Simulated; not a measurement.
# Sr3Re: one candidate structure, part 2 of 3

Aim: relax Sr3Re from this start, Ni3Sn (D0_19) type (P6_3/mmc, No. 194), and see where it ends.

DFT PBE, scalar-relativistic, plane waves, PAW. Earlier steps stand in the parts before.

### Step 3. Rough relaxation on the coarse mesh

Input file input.yaml:

```yaml
crystal:
  lattice:
    - [6.8909001207, 0.0, 0.0]
    - [-3.4454500604, 5.9676945595, 0.0]
    - [0.0, 0.0, 5.5310105598]
  atoms:
    - { symbol: Sr, position: [0.833, 0.666, 0.25] }
    - { symbol: Sr, position: [0.167, 0.833, 0.75] }
    - { symbol: Sr, position: [0.334, 0.167, 0.25] }
    - { symbol: Sr, position: [0.167, 0.334, 0.75] }
    - { symbol: Sr, position: [0.833, 0.167, 0.25] }
    - { symbol: Sr, position: [0.666, 0.833, 0.75] }
    - { symbol: Re, position: [0.3333333333, 0.6666666667, 0.25] }
    - { symbol: Re, position: [0.6666666667, 0.3333333333, 0.75] }
basis:
  ecutwfc: 420
kpoints:
  mp_grid: { grid: [3, 3, 4] }
hamiltonian:
  xc: pbe
scf:
  occupations: { method: gaussian, width: 0.1 }
  lower_state_search: "off"
output:
  forces: true
  stress: true
  eigenvalues: true
relax:
  adjacent_minimum: "off"
  f_tol: 0.04
  max_steps: 70
  cell: { stress_tol: 0.4 }
```

On the command line:

```
$ dft run input.yaml --threads 1 --pin off --max-ram 2560MiB --backend cpu --events-out ev --progress --plain --runs-dir out
```

Log:

```text
Warning: RAYON_NUM_THREADS=1 ignored (pool sized by the plan → 1); use --threads N
Engine: dft, x86_64-unknown-linux-gnu
Pseudopotentials: kind: paw
Pseudopotential: Sr, paw, valence charge 10, recommended cutoff 420 eV (normal), Sr.paw
Pseudopotential: Re, paw, valence charge 15, recommended cutoff 420 eV (normal), Re.paw
Functional definition: PBE
  parameter kappa = 0.804
  parameter beta = 0.06672455060314922
  exchange = pbe_x(kappa = kappa, mu = beta*pi^2/3)
  correlation = pbe_c(beta = beta)
Crystal: 8 atoms, lattice volume = 227.451 Å³
Basis set: ecut = 420 eV, 4435 PW (Γ), exchange–correlation on 96×96×80 points (8 copies of the dense FFT grid, shifted against one another)
Bands: 54, of which v1, the nominal top of the filled ones, is band 45 counted from 1 (44 counted from 0)
Symmetry: 24 space group operations
Space group: P63/mmc (ITA 194), of the structure as read, at distance tolerance 6.1e-5 Å
k-points: 9 of 36
Non-local potential: Sr, projectors of the file, l = 0: 3, l = 1: 2, l = 2: 2
Non-local potential: Re, projectors of the file, l = 0: 3, l = 1: 2, l = 2: 2, l = 3: 1
PAW form: soft (Blöchl's): semilocal exchange-correlation on the pseudo side does not see the compensation charge
PAW one-centre angular grid: Sr, 110 points (default); XC on 64 Gauss nodes
PAW one-centre angular grid: Re, 590 points (default); XC on 64 Gauss nodes
Initial density: superposition of atomic densities (neutral atoms: chi_scale 0, normalization atom), corrected by the library's trained network
Initial wavefunctions: pseudopotential atomic-orbital guess
Functional: x = pbe(κ = 0.804, μ = 0.2195149727645171), c = pbe(β = 0.06672455060314922)
SCF iter   1: F=—  HF=-42992.596166 eV  |F-HF|=—  |Δ(HF+E_count)|=         —  Δρ=3.80e-3  dr2=1.64e-1  ethr=1.77e-3  ⟨swp⟩=10.9  Hψ=2386  notcnv=0
preconditioner: auto → Resta (q_TF=auto, 2.338 Å⁻¹)  ε∞=3.8  [insulator: Δε(μ)=0.111 eV  Ē_g=11.625 eV  σ=0.100 eV  W_gap=0.56  n_scr=46 (ndim 8)  ℏωp=19.4 eV  f_vac=0.000  D(μ)=11.80/eV (n_scr^D=118)  ε∞_Penn≈3.8]
SCF iter   2: F=—  HF=-42992.592785 eV  |F-HF|=—  |Δ(HF+E_count)|=   3.38e-3  Δρ=2.99e-3  dr2=6.37e-2  ethr=1.82e-4  ⟨swp⟩=2.3  Hψ=699  notcnv=0
preconditioner: auto → Kerker (q_TF=auto, 2.338 Å⁻¹)  [metal: Δε(μ)=0.064 eV  Ē_g=11.612 eV  σ=0.100 eV  W_gap=0.33  n_scr=46 (ndim 8)  ℏωp=19.4 eV  f_vac=0.000  D(μ)=13.91/eV (n_scr^D=136)]
SCF iter   3: F=—  HF=-42992.590520 eV  |F-HF|=—  |Δ(HF+E_count)|=   2.26e-3  Δρ=1.49e-3  dr2=8.84e-3  ethr=7.08e-5  ⟨swp⟩=1.0  Hψ=469  notcnv=0
SCF iter   4: F=—  HF=-42992.589689 eV  |F-HF|=—  |Δ(HF+E_count)|=   8.31e-4  Δρ=3.70e-4  dr2=7.05e-4  ethr=9.82e-6  ⟨swp⟩=2.0  Hψ=564  notcnv=0
SCF iter   5: F=—  HF=-42992.589664 eV  |F-HF|=—  |Δ(HF+E_count)|=   2.55e-5  Δρ=7.79e-5  dr2=1.61e-5  ethr=7.84e-7  ⟨swp⟩=2.0  Hψ=540  notcnv=0
SCF iter   6: F=—  HF=-42992.589372 eV  |F-HF|=—  |Δ(HF+E_count)|=   2.91e-4  Δρ=2.00e-5  dr2=1.49e-6  ethr=1.79e-8  ⟨swp⟩=2.1  Hψ=737  notcnv=0
SCF iter   7: F=—  HF=-42992.589372 eV  |F-HF|=—  |Δ(HF+E_count)|=   3.73e-8  Δρ=7.88e-6  dr2=2.23e-7  ethr=1.66e-9  ⟨swp⟩=2.3  Hψ=797  notcnv=0
SCF iter   8: F=-42992.589372 eV  HF=-42992.589372 eV  |F-HF|=6.92e-9  |Δ(HF+E_count)|=   1.96e-8  Δρ=1.62e-6  dr2=1.11e-8  ethr=1.11e-10  ⟨swp⟩=11.4  Hψ=2141  notcnv=0
SCF 1 converged in 8 iterations: F = -42992.589372 eV  dr2 = 1.11e-8
relax step   1: F+E_penalty+E_count = -42992.58937232 eV  Δ(F+E_penalty+E_count) = +0.000e0 eV  max|allowed force component| = 1.322e0 eV/Å  Δτ_max = 0.0000 Å  P = +4.242 GPa  Ω = 227.451 Å³  (8 SCF iters, dr2 threshold 1.00e-7 eV, accepted)
Crystal: 8 atoms, lattice volume = 246.313 Å³
Basis set: ecut = 420 eV, 4849 PW (Γ), exchange–correlation on 96×96×80 points (8 copies of the dense FFT grid, shifted against one another)
Initial density: handed on by an earlier stage of this run
Initial wavefunctions: those handed on with the density
SCF iter   1: F=—  HF=-42994.369249 eV  |F-HF|=—  |Δ(HF+E_count)|=         —  Δρ=2.85e-2  dr2=9.45e0  ethr=3.10e-3  ⟨swp⟩=9.0  Hψ=2096  notcnv=0
preconditioner: auto → Kerker (q_TF=auto, 2.307 Å⁻¹)  [metal: Δε(μ)=0.012 eV  Ē_g=11.655 eV  σ=0.100 eV  W_gap=0.06  n_scr=46 (ndim 8)  ℏωp=18.6 eV  f_vac=0.000  D(μ)=17.44/eV (n_scr^D=192)]
SCF iter   2: F=—  HF=-42993.709156 eV  |F-HF|=—  |Δ(HF+E_count)|=   6.60e-1  Δρ=1.38e-2  dr2=2.78e0  ethr=3.10e-3  ⟨swp⟩=1.2  Hψ=569  notcnv=0
SCF iter   3: F=—  HF=-42993.334718 eV  |F-HF|=—  |Δ(HF+E_count)|=   3.74e-1  Δρ=2.41e-3  dr2=8.64e-2  ethr=3.09e-3  ⟨swp⟩=3.0  Hψ=635  notcnv=0
SCF iter   4: F=—  HF=-42993.331800 eV  |F-HF|=—  |Δ(HF+E_count)|=   2.92e-3  Δρ=1.03e-3  dr2=3.04e-3  ethr=9.60e-5  ⟨swp⟩=2.2  Hψ=740  notcnv=0  defer=18
SCF iter   5: F=—  HF=-42993.331573 eV  |F-HF|=—  |Δ(HF+E_count)|=   2.27e-4  Δρ=3.61e-4  dr2=4.92e-4  ethr=3.38e-6  ⟨swp⟩=2.1  Hψ=832  notcnv=0  defer=18
SCF iter   6: F=—  HF=-42993.331197 eV  |F-HF|=—  |Δ(HF+E_count)|=   3.76e-4  Δρ=1.32e-4  dr2=1.09e-4  ethr=5.47e-7  ⟨swp⟩=2.0  Hψ=554  notcnv=0  defer=18
SCF iter   7: F=—  HF=-42993.331184 eV  |F-HF|=—  |Δ(HF+E_count)|=   1.33e-5  Δρ=3.63e-5  dr2=3.46e-6  ethr=1.21e-7  ⟨swp⟩=2.1  Hψ=725  notcnv=0  defer=18
SCF iter   8: F=-42993.331184 eV  HF=-42993.331184 eV  |F-HF|=5.82e-8  |Δ(HF+E_count)|=  5.09e-11  Δρ=8.21e-6  dr2=2.55e-7  ethr=8.89e-10  ⟨swp⟩=14.0  Hψ=2420  notcnv=0
SCF 2 converged in 8 iterations: F = -42993.331184 eV  dr2 = 2.55e-7
relax step   2: F+E_penalty+E_count = -42993.33118359 eV  Δ(F+E_penalty+E_count) = -7.418e-1 eV  max|allowed force component| = 6.803e-1 eV/Å  Δτ_max = 0.1950 Å  P = +1.930 GPa  Ω = 246.313 Å³  energy of the carried Pulay correction = -2.162e-3 eV  (8 SCF iters, dr2 threshold 8.00e-7 eV, accepted)
Crystal: 8 atoms, lattice volume = 253.591 Å³
Basis set: ecut = 420 eV, 4927 PW (Γ), exchange–correlation on 96×96×80 points (8 copies of the dense FFT grid, shifted against one another)
iter 1 solved again at ethr=2.39e-4 eV; its pass at ethr=3.10e-3 eV (dr2=2.16e-1 eV) is discarded
SCF iter   1: F=—  HF=-42993.622242 eV  |F-HF|=—  |Δ(HF+E_count)|=         —  Δρ=3.82e-3  dr2=2.23e-1  ethr=2.39e-4  ⟨swp⟩=1.1  Hψ=2656  notcnv=0
preconditioner: auto → Kerker (q_TF=auto, 2.296 Å⁻¹)  [metal: Δε(μ)=0.043 eV  Ē_g=11.542 eV  σ=0.100 eV  W_gap=0.24  n_scr=46 (ndim 8)  ℏωp=18.4 eV  f_vac=0.000  D(μ)=19.18/eV (n_scr^D=216)]
SCF iter   2: F=—  HF=-42993.595492 eV  |F-HF|=—  |Δ(HF+E_count)|=   2.68e-2  Δρ=2.28e-3  dr2=8.34e-2  ethr=2.39e-4  ⟨swp⟩=1.0  Hψ=486  notcnv=0
SCF iter   3: F=—  HF=-42993.578004 eV  |F-HF|=—  |Δ(HF+E_count)|=   1.75e-2  Δρ=4.23e-4  dr2=1.10e-3  ethr=9.27e-5  ⟨swp⟩=2.6  Hψ=713  notcnv=0
SCF iter   4: F=—  HF=-42993.577927 eV  |F-HF|=—  |Δ(HF+E_count)|=   7.70e-5  Δρ=1.70e-4  dr2=5.42e-5  ethr=1.23e-6  ⟨swp⟩=2.0  Hψ=661  notcnv=0
SCF iter   5: F=—  HF=-42993.577600 eV  |F-HF|=—  |Δ(HF+E_count)|=   3.27e-4  Δρ=4.14e-5  dr2=4.04e-6  ethr=6.03e-8  ⟨swp⟩=2.1  Hψ=897  notcnv=0
SCF iter   6: F=-42993.577601 eV  HF=-42993.577601 eV  |F-HF|=3.86e-8  |Δ(HF+E_count)|=   1.24e-6  Δρ=1.06e-5  dr2=4.41e-7  ethr=8.89e-10  ⟨swp⟩=9.2  Hψ=2258  notcnv=0
SCF 3 converged in 6 iterations: F = -42993.577601 eV  dr2 = 4.41e-7
relax step   3: F+E_penalty+E_count = -42993.57760085 eV  Δ(F+E_penalty+E_count) = -2.464e-1 eV  max|allowed force component| = 9.687e-3 eV/Å  Δτ_max = 0.0450 Å  P = +0.819 GPa  Ω = 253.591 Å³  energy of the carried Pulay correction = -2.951e-3 eV  (6 SCF iters, dr2 threshold 8.00e-7 eV, accepted)
[... 11 lines left out ...]
relax step   4: F+E_penalty+E_count = -42993.64034570 eV  Δ(F+E_penalty+E_count) = -6.274e-2 eV  max|allowed force component| = 7.081e-2 eV/Å  Δτ_max = 0.0090 Å  P = +0.199 GPa  Ω = 260.336 Å³  energy of the carried Pulay correction = -3.662e-3 eV  (6 SCF iters, dr2 threshold 8.00e-7 eV, accepted)
[... 11 lines left out ...]
relax step   5: F+E_penalty+E_count = -42993.67342186 eV  Δ(F+E_penalty+E_count) = -3.308e-2 eV  max|allowed force component| = 5.000e-2 eV/Å  Δτ_max = 0.0226 Å  P = -0.010 GPa  Ω = 264.613 Å³  energy of the carried Pulay correction = -4.102e-3 eV  (6 SCF iters, dr2 threshold 5.26e-7 eV, accepted)
[... 12 lines left out ...]
relax step   6: F+E_penalty+E_count = -42993.67768740 eV  Δ(F+E_penalty+E_count) = -4.266e-3 eV  max|allowed force component| = 9.462e-3 eV/Å  Δτ_max = 0.0150 Å  P = -0.041 GPa  Ω = 266.142 Å³  energy of the carried Pulay correction = -4.258e-3 eV  (7 SCF iters, dr2 threshold 1.56e-7 eV, accepted)
Basis set: ecut = 420 eV, 5191 PW (Γ), exchange–correlation on 108×108×80 points (8 copies of the dense FFT grid, shifted against one another)
Initial wavefunctions: pseudopotential atomic-orbital guess (no wavefunctions were taken with the density)
iter 1 solved again at ethr=7.59e-6 eV; its pass at ethr=3.10e-3 eV (dr2=6.83e-3 eV) is discarded
SCF iter   1: F=—  HF=-42993.684351 eV  |F-HF|=—  |Δ(HF+E_count)|=         —  Δρ=1.79e-4  dr2=8.72e-6  ethr=7.59e-6  ⟨swp⟩=3.0  Hψ=3637  notcnv=0
eigensolver tolerance schedule: the retry pair's looser diagonalisation over-reported the residual by 782.44 of it (diagonalisation noise at an unbounded share of the residual, at the tolerance the schedule requests for it); recorded, not acted on — ethr = c·dr2/N_el stays at c = 1.0e-1
preconditioner: auto → Kerker (q_TF=auto, 2.277 Å⁻¹)  [metal: Δε(μ)=0.012 eV  Ē_g=11.586 eV  σ=0.100 eV  W_gap=0.07  n_scr=56 (ndim 8)  ℏωp=17.9 eV  f_vac=0.000  D(μ)=24.86/eV (n_scr^D=306)]
SCF iter   2: F=—  HF=-42993.684378 eV  |F-HF|=—  |Δ(HF+E_count)|=   2.67e-5  Δρ=9.30e-5  dr2=2.34e-6  ethr=9.69e-9  ⟨swp⟩=2.3  Hψ=913  notcnv=0
SCF iter   3: F=—  HF=-42993.684188 eV  |F-HF|=—  |Δ(HF+E_count)|=   1.90e-4  Δρ=4.79e-6  dr2=3.60e-8  ethr=2.60e-9  ⟨swp⟩=2.0  Hψ=899  notcnv=0
iter 4 did not close the SCF: its close was put off for the readings that it lacked (scf_convergence_deferred on its scf_iter line)
SCF iter   4: F=-42993.684188 eV  HF=-42993.684188 eV  |F-HF|=1.01e-9  |Δ(HF+E_count)|=   1.71e-8  Δρ=1.73e-6  dr2=4.89e-9  ethr=4.01e-11  ⟨swp⟩=2.0  Hψ=576  notcnv=0
iter 5 did not close the SCF: its close was put off for the readings that it lacked (scf_convergence_deferred on its scf_iter line)
SCF iter   5: F=-42993.684188 eV  HF=-42993.684188 eV  |F-HF|=4.22e-10  |Δ(HF+E_count)|=  5.38e-10  Δρ=3.36e-7  dr2=6.01e-10  ethr=5.43e-12  ⟨swp⟩=2.9  Hψ=944  notcnv=0
SCF iter   6: F=-42993.684188 eV  HF=-42993.684188 eV  |F-HF|=3.64e-11  |Δ(HF+E_count)|=  5.09e-11  Δρ=1.08e-7  dr2=8.48e-11  ethr=1.00e-12  ⟨swp⟩=5.1  Hψ=1766  notcnv=0
SCF 7 converged in 6 iterations: F = -42993.684188 eV  dr2 = 8.48e-11
relax step   7: F+E_penalty+E_count = -42993.68418770 eV  Δ(F+E_penalty+E_count) = -6.500e-3 eV  max|allowed force component| = 9.593e-3 eV/Å  Δτ_max = 0.0000 Å  P = -0.012 GPa  Ω = 266.142 Å³  stress off target by 8.32e-2 GPa  SCF on the basis re-selected at this cell (its energy is not comparable with the rows above)  (6 SCF iters)
basis re-selected at this cell: Δ(F+E_penalty+E_count) = -6.500e-3 eV, ΔP = +0.029 GPa vs the last step (what re-selecting the basis moved, of the pressure what is left beyond the Pulay correction that the steps carried, after the strain that the cell walked since its last selection, with what the two solves' SCF thresholds leave and, on support functions, any second-order correction that the steps lacked; it is no measure of the basis error at this ecutwfc). The dense FFT grid was sized anew with the basis: this SCF ran on 54×54×40 points, the steps before it on 48×48×40, so part of this shift can come from that change (see relax.cell in the input reference). This SCF's stress stands 8.32e-2 GPa from its target on what of the cell is left free (relax.cell.stress_tol is 4.00e-1 GPa) and its largest allowed force component is 9.59e-3 eV/Å (relax.f_tol is 4.00e-2 eV/Å): within both
SCF converged after 6 iterations
Free energy (F): -42993.684188 eV
Harris-Foulkes:  -42993.684188 eV  (|F-HF|=3.64e-11)
Internal energy: -42993.559871 eV  (E = F + TS)
E sigma→0 (E₀):  -42993.622030 eV
Entropy (-TS):   -0.124316 eV (-15.540 meV/atom)
Fermi energy:    8.761144 eV
--- Per-component energies (eV) ---
  E_band       = -1086.027934
  E_kinetic    = 2537.295643
  E_local      = -7174.009722  (includes V_loc(G=0)·N_el)
  E_nonlocal   = 1326.134400
  E_hartree    = 2160.610123
  E_xc         = -1834.814949
  E_vxc        = -1563.880231  (∫ρ·V_xc dr)
  E_paw        = -33488.835878  (= ΣΔE_a)
  E_vpaw       = -532.787727  (= ΣTr[D̂ρ^β])
  E_aug_tail   = -0.000164  (compensation charges beyond the density's cutoff)
  E_ewald      = -6519.939325
  E_smearing   = -0.124316  (= −TS)
  E_closure    = 0.000000  (closes the sum)
  Σ components = -42993.684188   (vs F -42993.684188, Δ=0.00e0)
--- Forces (eV/Å), atoms counted from 1 ---
  atom   1  Sr    -0.00000000     0.00959296    -0.00000000
  atom   2  Sr    -0.00830775     0.00479648     0.00000000
  atom   3  Sr    -0.00830775    -0.00479648    -0.00000000
  atom   4  Sr     0.00000000    -0.00959296     0.00000000
  atom   5  Sr     0.00830775    -0.00479648    -0.00000000
  atom   6  Sr     0.00830775     0.00479648     0.00000000
  atom   7  Re    -0.00000000     0.00000000     0.00000000
  atom   8  Re     0.00000000    -0.00000000    -0.00000000
  max |Σ_I F_I| component: 1.04e-17 eV/Å
--- Stress (GPa, compression-positive) ---
        0.023716       0.000000       0.000000
        0.000000       0.023716       0.000000
        0.000000       0.000000      -0.083182
  P = ⅓ Tr σ = -0.0119 GPa (-0.119 kbar)
--- Band table (eV; the first three rows and the last of 9) ---
  k-point 0: bands = ["-69.9371", "-69.9371", "-31.8401", "-31.8401", "-31.8399", "-31.8399", "-31.7857", "-31.7856", "-26.5819", "-26.4993", "-26.4936", "-26.4936", "-26.4539", "-26.4539", "-9.1414", "-8.9518", "-8.8783", "-8.7404", "-8.7404", "-8.7197", "-8.7197", "-8.6551", "-8.6551", "-8.5073", "-8.4099", "-8.4099", "-8.3724", "-8.3724", "-8.3537", "-8.2969", "-8.2969", "-8.2114", "4.4905", "6.3750", "7.5641", "7.6641", "7.7602", "7.7602", "7.9083", "7.9083", "8.0757", "8.0757", "8.6005", "8.8202", "8.8202", "8.9690", "9.1913", "9.1913", "9.7757", "9.7757", "10.7277", "10.8192", "11.1789", "11.2375"]
  k-point 1: bands = ["-69.9371", "-69.9371", "-31.8401", "-31.8401", "-31.8399", "-31.8399", "-31.7860", "-31.7859", "-26.5692", "-26.5108", "-26.4879", "-26.4879", "-26.4598", "-26.4598", "-9.1212", "-9.0235", "-8.8371", "-8.8371", "-8.7817", "-8.7817", "-8.7649", "-8.5094", "-8.5094", "-8.4652", "-8.4326", "-8.4095", "-8.4095", "-8.3706", "-8.3706", "-8.2841", "-8.2841", "-8.2560", "4.9465", "6.3284", "7.4246", "7.4972", "7.4972", "7.7407", "7.9199", "7.9199", "8.1736", "8.5928", "8.5928", "8.6110", "8.6110", "9.4448", "9.6574", "9.6574", "9.8215", "9.8215", "9.8358", "10.9104", "10.9795", "10.9795"]
  k-point 2: bands = ["-69.9371", "-69.9371", "-31.8399", "-31.8399", "-31.8399", "-31.8399", "-31.7862", "-31.7862", "-26.5394", "-26.5394", "-26.4739", "-26.4739", "-26.4739", "-26.4739", "-9.0791", "-9.0791", "-8.8577", "-8.8577", "-8.8577", "-8.8577", "-8.6003", "-8.6003", "-8.4146", "-8.4146", "-8.4146", "-8.4146", "-8.3619", "-8.3619", "-8.3229", "-8.3229", "-8.3229", "-8.3229", "5.9480", "5.9480", "7.2393", "7.2393", "7.6245", "7.6245", "7.6245", "7.6245", "8.6399", "8.6399", "8.7120", "8.7120", "8.7120", "8.7120", "10.1712", "10.1712", "10.1712", "10.1712", "10.5767", "10.5767", "10.9878", "10.9878"]
  k-point 8: bands = ["-69.9371", "-69.9371", "-31.8399", "-31.8399", "-31.8399", "-31.8399", "-31.7863", "-31.7863", "-26.5337", "-26.5337", "-26.4797", "-26.4797", "-26.4739", "-26.4739", "-8.9709", "-8.9709", "-8.8458", "-8.8458", "-8.7520", "-8.7520", "-8.6682", "-8.6682", "-8.5732", "-8.5732", "-8.5578", "-8.5578", "-8.3461", "-8.3461", "-8.2918", "-8.2918", "-8.2460", "-8.2460", "6.3899", "6.3899", "7.6458", "7.6458", "7.7044", "7.7044", "8.1591", "8.1591", "8.3812", "8.3812", "8.4639", "8.4639", "8.7610", "8.7610", "9.1471", "9.1471", "9.7621", "9.7621", "9.9679", "9.9679", "10.8140", "10.8140"]
--- Relaxed structure (6 steps of the walk, 6 accepted, 1 SCFs on fresh bases) ---
  F+E_penalty+E_count = -42993.68418770 eV   max|allowed force component| = 9.593e-3 eV/Å   (the final SCF, on the basis selected at the relaxed cell)
  cell:  # Å, volume = 266.1418 Å³
    - [7.549467382679508, 3.162651319394e-11, 8.981303820848835e-18]
    - [-3.774733691367143, 6.538030538426655, -4.490651910456997e-18]
    - [7.208882062377838e-18, 3.315656750297801e-33, 5.391999743048535]
  atoms:
    - { symbol: Sr, position: [0.8165244801318399, 0.6330489602636798, 0.24999999999999997] }
    - { symbol: Sr, position: [0.18347551986816016, 0.8165244801318398, 0.7499999999999998] }
    - { symbol: Sr, position: [0.36695103973632043, 0.18347551986816016, 0.24999999999999997] }
    - { symbol: Sr, position: [0.1834755198681602, 0.3669510397363204, 0.7499999999999998] }
    - { symbol: Sr, position: [0.8165244801318399, 0.18347551986816013, 0.24999999999999997] }
    - { symbol: Sr, position: [0.6330489602636796, 0.8165244801318398, 0.7499999999999998] }
    - { symbol: Re, position: [0.33333333333333326, 0.6666666666666667, 0.24999999999999997] }
    - { symbol: Re, position: [0.6666666666666669, 0.3333333333333333, 0.7499999999999998] }
```

It took 69 s on 1 thread of Intel Xeon Platinum 8259CL at 2.50GHz (Skylake/Cascade Lake), shared host; peak memory 0.58 GiB.

The steps of the relaxation:

| step | E - E(step 1) (eV/cell) | largest force component (eV/Å) | pressure (GPa) | volume (Å³) |
| --- | --- | --- | --- | --- |
| 1 | 0.0000 | 1.3216 | 4.24 | 227.45 |
| 2 | -0.7418 | 0.6803 | 1.93 | 246.31 |
| 3 | -0.9882 | 0.0097 | 0.82 | 253.59 |
| 4 | -1.0510 | 0.0708 | 0.20 | 260.34 |
| 5 | -1.0840 | 0.0500 | -0.01 | 264.61 |
| 6 | -1.0883 | 0.0095 | -0.04 | 266.14 |
| 7 | -1.0948 | 0.0096 | -0.01 | 266.14 |

Step 1 is the start. Step 7 repeats the geometry before it on a plane-wave basis chosen anew for that cell, so its energy need not be comparable with the rows above.

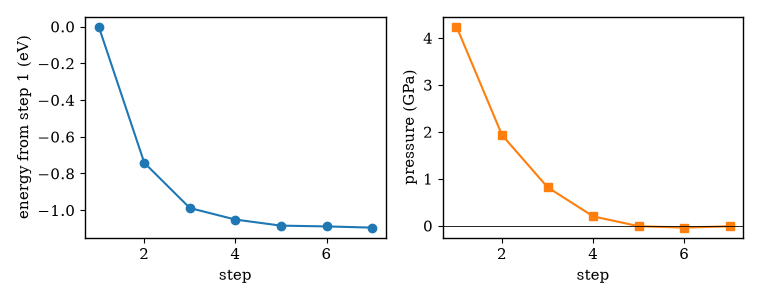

Energy and pressure along the relaxation.

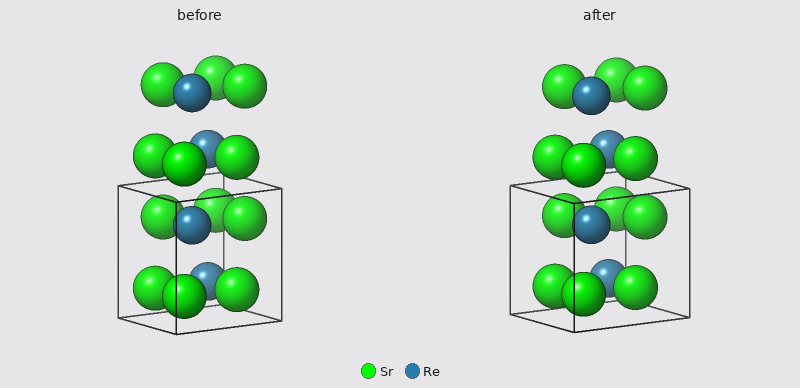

The structure before (left) and after (right) the relaxation, drawn at the same scale.

|  | before | after | change |
| --- | --- | --- | --- |
| a (Å) | 6.891 | 7.549 | +9.6 % |
| b (Å) | 6.891 | 7.549 | +9.6 % |
| c (Å) | 5.531 | 5.392 | -2.5 % |
| volume (Å³/atom) | 28.43 | 33.27 | +17.0 % |
| shortest distance (Å) | 3.404 | 3.333 | -2.1 % |
| space group (0.01 Å) | P6_3/mmc | P6_3/mmc | same |

The run keeps the 24 symmetry operations of the start, so it could not have lowered the symmetry.

(Part 2 of 3 ends here.)
